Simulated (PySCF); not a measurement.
## CH3F2NS: frequency calculation

CH3F2NS, computed with PBE0-D3(BJ)/def2-SVPD harmonic vibrations by differences of gradients, gas phase (PySCF 2.14.0).

The geometry comes from this level: PBE0-D3(BJ)/def2-SVPD.

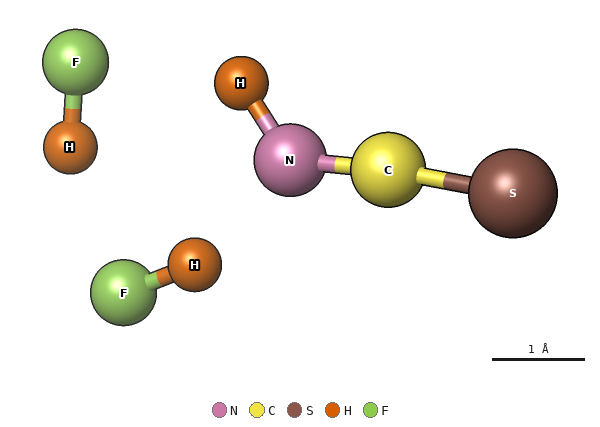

**Figure 1.** The structure (ball-and-stick view, seen at a tilt).

## Summary

- outcome: converged
- total energy: −691.791931 hartree
- hardware: 1 CPU thread, shared host
- wall time: 6.7 min
- peak memory: 0.66 GiB

## Input file
```
{"job": {"kind": "irdft", "xc": "PBE0", "basis": "def2-SVPD", "disp": "d3bj", "grid": 2}, "charge": 0, "multiplicity": 1, "parts": [{"atoms": "0-3", "charge": 0, "multiplicity": 1}, {"atoms": "4-5", "charge": 0, "multiplicity": 1}, {"atoms": "6-7", "charge": 0, "multiplicity": 1}]}
N     -0.042770    -0.387569     0.267131
C      0.777416    -1.205839    -0.098335
S      1.735554    -2.329111    -0.601564
H      0.105580     0.532639     0.684802
F     -1.261449     1.971079     1.296641
H     -1.971055     1.416138     1.030382
F     -2.613835    -0.018898     0.372637
H     -1.739880    -0.377788     0.232099
```

The first line tells a small driver script what to run in PySCF; the rest is the geometry in Å.

Command:
```bash
OMP_NUM_THREADS=1 python <driver script> task.json out
```

## Output
```
coarse grid: 7808 points
cycle   1  E = -691.6516657535  dE =  3.604e-01  |g| = 6.425e-01  |ddm| = 3.494e+00
cycle   2  E = -691.5637329435  dE =  8.793e-02  |g| = 9.420e-01  |ddm| = 1.249e+00
cycle   3  E = -691.7222572287  dE = -1.585e-01  |g| = 1.328e-01  |ddm| = 8.491e-01
cycle   4  E = -691.7261915573  dE = -3.934e-03  |g| = 6.176e-02  |ddm| = 2.310e-01
cycle   5  E = -691.7272610003  dE = -1.069e-03  |g| = 1.717e-02  |ddm| = 8.356e-02
cycle   6  E = -691.7273261731  dE = -6.517e-05  |g| = 6.630e-03  |ddm| = 2.201e-02
cycle   7  E = -691.7273349480  dE = -8.775e-06  |g| = 7.715e-04  |ddm| = 5.816e-03
final grid: 73272 points
cycle   8  E = -691.7919083593  dE = -2.877e-05  |g| = 9.237e-03  |ddm| = 5.177e-02
cycle   9  E = -691.7918182312  dE =  9.013e-05  |g| = 1.967e-02  |ddm| = 3.324e-02
cycle  10  E = -691.7919304356  dE = -1.122e-04  |g| = 1.958e-03  |ddm| = 2.426e-02
cycle  11  E = -691.7919312447  dE = -8.091e-07  |g| = 3.599e-04  |ddm| = 1.612e-03
cycle  12  E = -691.7919312676  dE = -2.282e-08  |g| = 1.808e-04  |ddm| = 6.068e-04
cycle  13  E = -691.7919312752  dE = -7.648e-09  |g| = 6.039e-05  |ddm| = 2.557e-04
cycle  14  E = -691.7919312760  dE = -7.669e-10  |g| = 8.641e-06  |ddm| = 6.041e-05
```

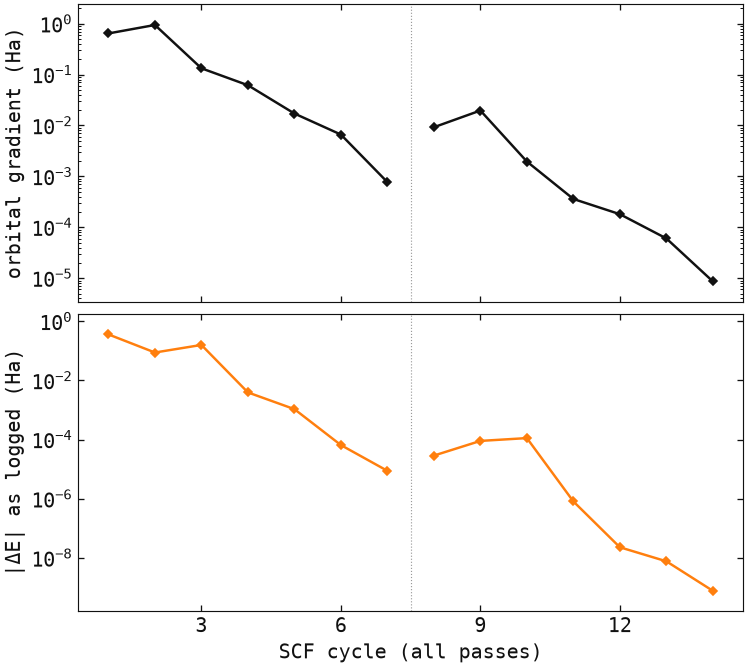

**Figure 2.** Convergence of the self-consistent field: orbital gradient and size of the energy change against the SCF cycle. The dotted line marks the change from a coarse to the final integration grid. The first 7 cycles use a coarse grid, the final grid takes over at cycle 8, and the field converges after 14 cycles in all.

```
converged SCF energy = -691.7919312760

mode    cm-1     km/mol
  1      50.9      1.10
  2      61.1      7.46
  3     124.6     14.07
  4     226.4     13.77
  5     230.7     51.27
  6     407.0     29.24
  7     486.2      2.68
  8     505.7     58.26
  9     597.5     30.70
 10     686.6    245.57
 11     749.6    814.59
 12     786.7    236.62
 13     927.7     32.06
 14    1067.5     21.18
 15    2057.3   1059.81
 16    3376.6   1591.15
 17    3527.2    759.68
 18    3756.4    669.51
```

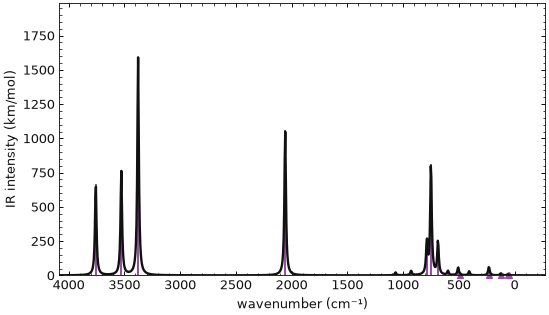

**Figure 3.** Harmonic infrared spectrum, unscaled: sticks (degenerate modes added up, dark ones marked on the axis) with a Lorentzian envelope of 16 cm⁻¹ full width, scaled to the tallest stick. 18 modes from 51 to 3756 cm⁻¹, none imaginary. The strongest line is at 3377 cm⁻¹ (1591 km/mol).

Hardware used: one thread of Arm Neoverse V1. The machine was shared with other jobs.
